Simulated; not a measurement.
# CH₃AlO₂: what the fields show

Input file:

```
crystal:
  periodic: [false, false, false]
  atoms:
    - { symbol: O, position_ang: [0.2789, -1.9101, 0.0113] }
    - { symbol: C, position_ang: [0.9832, -0.9944, 0.501] }
    - { symbol: O, position_ang: [0.6457, 0.3687, 0.4078] }
    - { symbol: Al, position_ang: [-0.7724, 1.0637, -0.4166] }
    - { symbol: H, position_ang: [1.8951, -1.3066, 0.9874] }
    - { symbol: H, position_ang: [-1.0982, 2.6456, -0.4456] }
    - { symbol: H, position_ang: [-1.8711, 0.0651, -1.091] }
basis:
  gaussian: { orbitals: "6-31G*" }
hamiltonian:
  xc: b3lyp
  dispersion: d4
relax:
  f_tol: 0.02
  max_steps: 40
scf:
  lower_state_search: "off"
output:
  orbitals: {}
```

Run with:

```sh
dft run input.yaml --threads 1 --pin off --max-ram 2048MiB --backend cpu --events-out ev --progress --plain --runs-dir out
```

The fields are those of the relaxed geometry.

Level of theory: RKS B3LYP-D4/6-31G*.

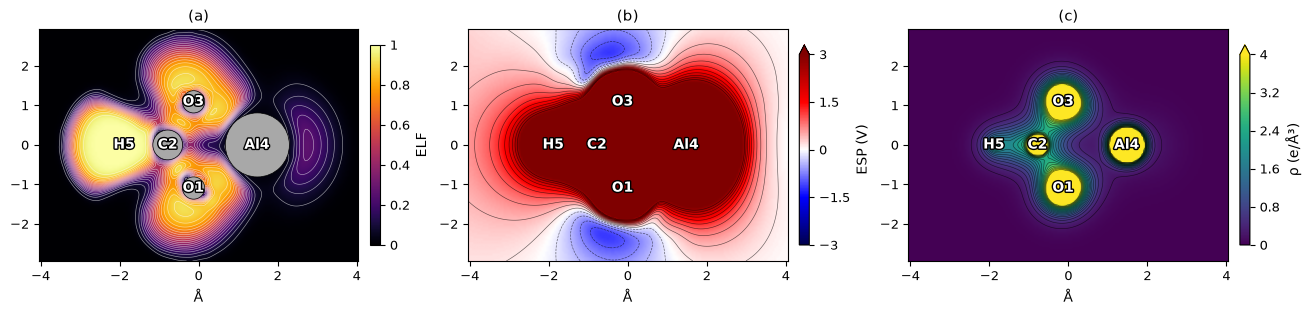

Figure 1. (a) ELF; (b) molecular electrostatic potential; (c) total electron density on the plane of atoms O1, C2 and O3. Grey discs cover the atomic cores in the ELF map.

> Interpret the plot.

- The section cuts through O, C, Al and H sites.
- C–O (1.27 Å): the density is about 2.9 e/Å³ at the midpoint; the ELF peaks at about 0.90 between the atoms (a shared but strongly polarised pair).
- Al–O (1.95 Å): the density is about 0.52 e/Å³ at the midpoint; the ELF peaks at about 0.90 in the valence shell of O, 0.6 Å from its nucleus, and is about 0.55 at the midpoint.
- C–Al (2.27 Å): ρ is about 0.35 e/Å³ halfway, with its minimum of 0.29 e/Å³ about 1.4 Å from C; the ELF is about 0.15 at the midpoint.
- C–H (1.10 Å): the density is about 2.1 e/Å³ at the midpoint; the ELF climbs to about 1 towards the hydrogen, as it does in any bond to H: an ordinary covalent bond to hydrogen.
- The ELF also peaks beside O1 and O3, away from the bonds: lone-pair regions.
- In this plane, outside the dense part of the molecule, the potential is most negative (−1.2 V) near O1 and O3.

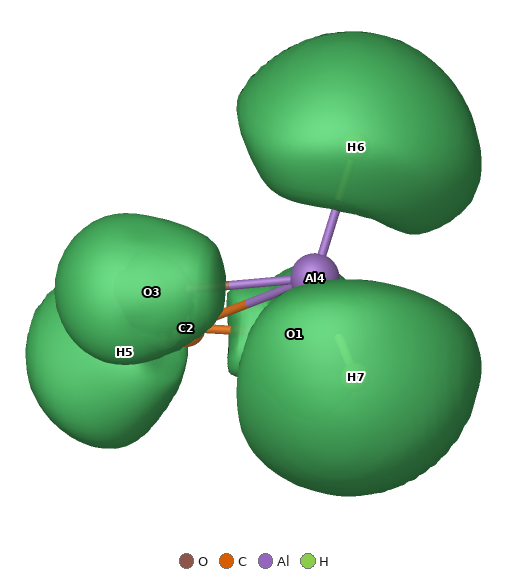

Figure 2. Isosurface of the electron localisation function at 0.75 (green), seen at an oblique angle. Core shells and regions of very low density are left out.

> Identify the bonds, lone pairs and shells in this picture.

The surface consists of three regions around hydrogen nuclei and two regions on O in which the atom's valence shell and bonds are merged.

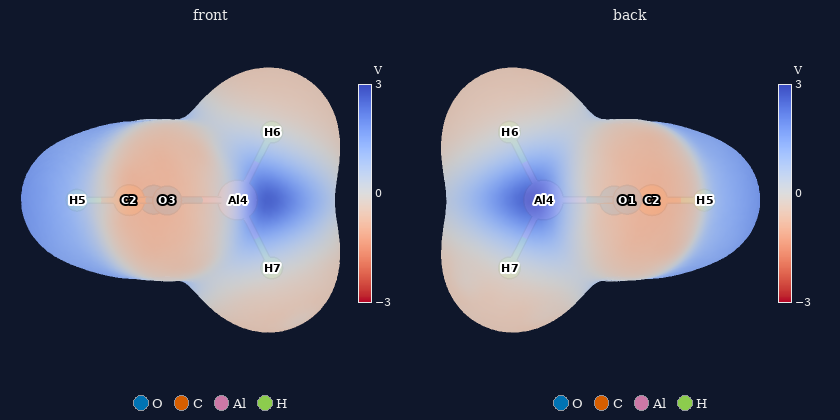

Figure 3. The molecular electrostatic potential painted on the density surface at 0.002 e/bohr³, seen from the front and from behind; red is negative and blue positive.

> Which sites attract a positive test charge, and which a negative one?

A positive charge is drawn to the negative regions and a negative charge to the positive ones. The most negative region (about −0.9 V) lies over O1 and O3, the most positive (about +2.5 V) over Al4.

Run time: the B3LYP-D4/6-31G* relaxation behind this (7 atoms in its input) took 17 s of wall time on one thread of AMD EPYC 9R45 (Zen 5), with a peak memory of 0.15 GiB. The host was shared, so the time is rough. The program was a development build.
